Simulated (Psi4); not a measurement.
**Polarizability calculation of CF$_{3}$ (charge +1)**

- system: CF$_{3}$, charge +1
- method: PBE0/6-31G*, RKS (Psi4 1.11)

The geometry comes from this level: PBE0-D4/def2-TZVP.

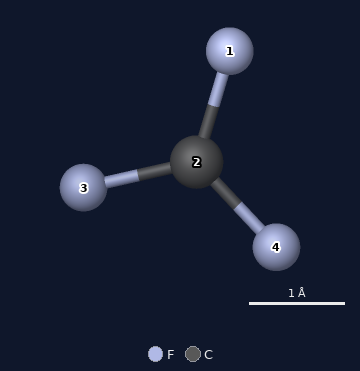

Figure 1. The structure as given in the input (ball-and-stick view, seen on its broad side; atoms are numbered from 1 in the order of the input). Bond lengths as drawn: C–F 1.23 Å.

### Input (cf3.dat)
```
memory 1600 MB

molecule mol {
  1 1
  F      0.698600    -0.114600     1.005400
  C      0.000000     0.000000     0.000000
  F     -0.609500    -0.973400    -0.439400
  F     -0.089000     1.088000    -0.566000
  units angstrom
  symmetry c1
}

set {
  basis                6-31G*
  puream               true
  scf_type             pk
  dft_radial_points    50
  dft_spherical_points 194
}

E, wfn = properties('pbe0', properties=['dipole_polarizabilities'], return_wfn=True)
```

Run on 1 thread of AMD EPYC (Zen 5), 16 GiB of memory available, shared host.

Run as:
```bash
psi4 cf3.dat cf3.out -n 1
```

### The program's output
```
Psi4 1.11 release

   => Loading Basis Set <=

    Name: 6-31G*
    Role: ORBITAL
    Keyword: BASIS

         ---------------------------------------------------------
                                   SCF
                              RKS Reference
                        1 Threads,   1525 MiB Core
         ---------------------------------------------------------

  ==> Geometry <==

    Molecular point group: c1
    Full point group: C1

    Geometry (in Angstrom), charge = 1, multiplicity = 1:

       Center              X                  Y                   Z               Mass
    ------------   -----------------  -----------------  -----------------  -----------------
         F            0.698572464171    -0.114600000000     1.005400000000    18.998403162730
         C           -0.000027535829    -0.000000000000     0.000000000000    12.000000000000
         F           -0.609527535829    -0.973400000000    -0.439400000000    18.998403162730
         F           -0.089027535829     1.088000000000    -0.566000000000    18.998403162730

  Running in c1 symmetry.

  Rotational constants: A =      0.39125  B =      0.39120  C =      0.19561 [cm^-1]
  Rotational constants: A =  11729.33360  B =  11727.96025  C =   5864.32344 [MHz]
  Nuclear repulsion =  130.092792016670501

  Charge       = 1
  Multiplicity = 1
  Electrons    = 32
  Nalpha       = 16
  Nbeta        = 16

  ==> Algorithm <==

  SCF Algorithm Type is PK.
  DIIS enabled.
  MOM disabled.
  Fractional occupation disabled.
  Guess Type is SAD.
  Energy threshold   = 1.00e-06
  Density threshold  = 1.00e-06
  Integral threshold = 1.00e-12

  ==> Primary Basis <==

  Basis Set: 6-31G*
    Blend: 6-31G*
    Number of shells: 24
    Number of basis functions: 56
    Number of Cartesian functions: 60
    Spherical Harmonics?: true
    Max angular momentum: 2

  ==> DFT Potential <==

   => LibXC <=

    Version 7.1.2

   => Composite Functional: PBE0 <=

    PBE0 Hyb-GGA Exchange-Correlation Functional

    Deriv               =              1
    GGA                 =           TRUE
    Meta                =          FALSE

    Exchange Hybrid     =           TRUE
    MP2 Hybrid          =          FALSE

   => Exchange Functionals <=

    0.7500   Perdew, Burke & Ernzerhof

   => Exact (HF) Exchange <=

    0.2500               HF

   => Correlation Functionals <=

    1.0000   Perdew, Burke & Ernzerhof

   => LibXC Density Thresholds  <==

    XC_HYB_GGA_XC_PBEH:  1.00E-15

   => Molecular Quadrature <=

    Radial Scheme          =       TREUTLER
    Pruning Scheme         =           NONE
    Nuclear Scheme         =       TREUTLER

    Blocking Scheme        =         OCTREE
    BS radius alpha        =              1
    Pruning alpha          =              1
    Radial Points          =             50
    Spherical Points       =            194
    Total Points           =          37678
    Total Blocks           =            337
    Max Points             =            256
    Max Functions          =             55
    Weights Tolerance      =       1.00E-15

  ==> Integral Setup <==

  Using in-core PK algorithm.
   Calculation information:
      Number of atoms:                   4
      Number of AO shells:              24
      Number of primitives:             60
      Number of atomic orbitals:        60
      Number of basis functions:        56

      Integral cutoff                 1.00e-12
      Number of threads:                 1

  Performing in-core PK
  Using 2548812 doubles for integral storage.
  We computed 43923 shell quartets total.
  Whereas there are 45150 unique shell quartets.

  ==> DiskJK: Disk-Based J/K Matrices <==

    J tasked:                  Yes
    K tasked:                  Yes
    wK tasked:                  No
    Memory [MiB]:             1086
    Schwarz Cutoff:          1E-12

  Cached 100.0% of DFT collocation blocks in 0.057 [GiB].

  Minimum eigenvalue in the overlap matrix is 1.9701427984E-02.
  Reciprocal condition number of the overlap matrix is 5.3825766982E-03.
    Using symmetric orthogonalization.

  ==> Pre-Iterations <==

  SCF Guess: Superposition of Atomic Densities via on-the-fly atomic UHF (no occupation information).

   -------------------------
    Irrep   Nso     Nmo
   -------------------------
     A         56      56
   -------------------------
    Total      56      56
   -------------------------

  ==> Iterations <==

                        Total Energy        Delta E     RMS |[F,P]|

   @RKS iter SAD:  -337.41241223791121   -3.37412e+02   0.00000e+00
   @RKS iter   1:  -336.84560490040280    5.66807e-01   7.36081e-03 DIIS/ADIIS
   @RKS iter   2:  -336.79079243119867    5.48125e-02   1.07551e-02 DIIS/ADIIS
   @RKS iter   3:  -336.90833366842236   -1.17541e-01   6.08446e-04 DIIS/ADIIS
   @RKS iter   4:  -336.90870943037874   -3.75762e-04   6.70080e-05 DIIS
   @RKS iter   5:  -336.90871505124301   -5.62086e-06   5.29926e-06 DIIS
   @RKS iter   6:  -336.90871508350835   -3.22653e-08   7.52832e-07 DIIS
  Energy and wave function converged.

  ==> Post-Iterations <==

   Electrons on quadrature grid:
      Ntotal   =   32.0001299394 ; deviation = 1.299e-04

    Orbital Energies [Eh]
    ---------------------

    Doubly Occupied:

       1A    -25.215595     2A    -25.215587     3A    -25.215531
       4A    -10.904742     5A     -1.775700     6A     -1.683369
       7A     -1.683361     8A     -1.075319     9A     -1.007421
      10A     -1.007414    11A     -0.969865    12A     -0.850449
      13A     -0.850438    14A     -0.834556    15A     -0.834547
      16A     -0.796248

    Virtual:

      17A     -0.377917    18A     -0.204754    19A      0.002215
      20A      0.002246    21A      0.180338    22A      0.198767
      23A      0.198777    24A      0.213048    25A      0.823928
      26A      0.823935    27A      0.840310    28A      0.840328
      29A      0.848945    30A      1.005554    31A      1.005581
      32A      1.024485    33A      1.042499    34A      1.042505
      35A      1.097127    36A      1.185122    37A      1.338673
      38A      1.338731    39A      1.468790    40A      1.468809
      41A      1.500338    42A      1.612582    43A      1.612657
      44A      1.692023    45A      1.715677    46A      1.715715
      47A      1.716268    48A      1.839194    49A      1.886453
      50A      2.352686    51A      2.352722    52A      2.622493
      53A      2.622544    54A      2.856548    55A      2.856558
      56A      2.887712

    Final Occupation by Irrep:
              A
    DOCC [    16 ]
    NA   [    16 ]
    NB   [    16 ]

  @RKS Final Energy:  -336.90871508350835

   => Energetics <=

    Nuclear Repulsion Energy =            130.0927920166705007
    One-Electron Energy =                -714.6501024933545523
    Two-Electron Energy =                 275.0308181422606140
    DFT Exchange-Correlation Energy =     -27.3822227490849386
    Empirical Dispersion Energy =           0.0000000000000000
    VV10 Nonlocal Energy =                  0.0000000000000000
    Total Energy =                       -336.9087150835083548

Computation Completed

Properties will be evaluated at   0.000000,   0.000000,   0.000000 [a0]

Properties computed using the PBE0 density matrix

 Multipole Moments:

 ------------------------------------------------------------------------------------
     Multipole            Electronic (a.u.)      Nuclear  (a.u.)        Total (a.u.)
 ------------------------------------------------------------------------------------

 L = 1.  Multiply by 2.5417464519 to convert [e a0] to [Debye]
 Dipole X            :         -0.0000374           -0.0000164           -0.0000538
 Dipole Y            :         -0.0000171            0.0000000           -0.0000171
 Dipole Z            :          0.0000026            0.0000000            0.0000026
 Magnitude           :                                                    0.0000565

 ------------------------------------------------------------------------------------

         ---------------------------------------------------------
                       CPSCF Linear Response Solver
         ---------------------------------------------------------

   ==> Requested Responses <==

    Dipole polarizabilities

   ==> Coupled-Perturbed RKS Solver <==

    Maxiter             =         100
    Convergence         =   1.000E-06
    Number of equations =           3
   -----------------------------------------------------
     Iter   Residual RMS      Max RMS  Remain  Time [s]
   -----------------------------------------------------
    Guess      2.641e+00    2.731e+00       3         0
        1      1.219e+00    1.289e+00       3         0
        2      1.722e-01    1.928e-01       3         0
        3      2.115e-02    2.250e-02       3         0
        4      3.372e-03    3.639e-03       3         0
        5      3.460e-04    3.763e-04       3         1
        6      7.646e-05    8.742e-05       3         1
        7      2.784e-05    3.146e-05       3         1
        8      4.812e-06    5.229e-06       3         1
        9      1.779e-06    2.139e-06       3         1
       10      3.006e-07    3.303e-07       0         1
   -----------------------------------------------------

    Solver has converged.

   ==> Response Properties <==

    => Dipole polarizabilities <=

              X          Y          Z
    ----- ---------- ---------- ----------
      X      9.16972    1.00985    2.47490
      Y      1.00985   12.26633   -0.73547
      Z      2.47490   -0.73547   10.76244

	total time  =          3 seconds =       0.05 minutes

    Psi4 run time: 0:00:03.41
```

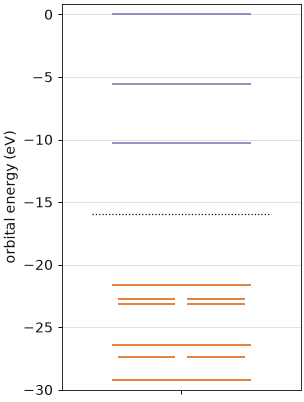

Figure 2. Orbital energies near the frontier; the dotted line parts filled from empty levels, and levels within 0.02 eV of each other stand side by side. Highest filled −21.67 eV, lowest empty −10.28 eV, 11.39 eV apart.

### Results in brief

| quantity | value |
| --- | --- |
| outcome | converged |
| total energy | −336.908715 hartree |
| basis functions | 56 |
| HOMO | −21.67 eV |
| LUMO | −10.28 eV |
| wall time | 4.2 s |
| peak memory | 0.27 GiB |
